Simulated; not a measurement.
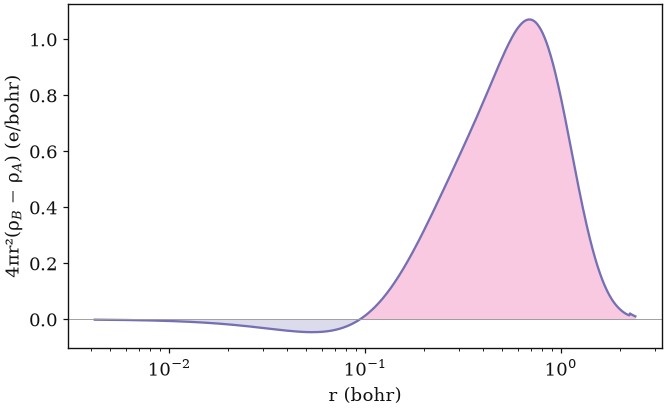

Two charge states of magnesium were computed: Mg³⁺ in [He] 2s2 2p5 (high spin); Mg⁴⁺ in [He] 2s2 2p4 (both spins equally filled). Computed with the in-house radial solver: non-relativistic Kohn-Sham, PBE, spin-polarised, spherical densities, point nucleus.

The plot shows the radial density of run B less that of run A; on the logarithmic r axis, areas aren't charges.

Q: Which run is A and which is B? Where does the charge move?

Answer: A is Mg⁴⁺ in [He] 2s2 2p4 (both spins equally filled); B is Mg³⁺ in [He] 2s2 2p5 (high spin). B holds 1.0 electrons more than A where the difference is positive (most at r = 0.69 bohr) and hardly less anywhere, a net change of +1. The energy of B less that of A is −113.0 eV.

Timing: two timed runs behind this took 0.06 s of wall time each, on one thread (processor not recorded).
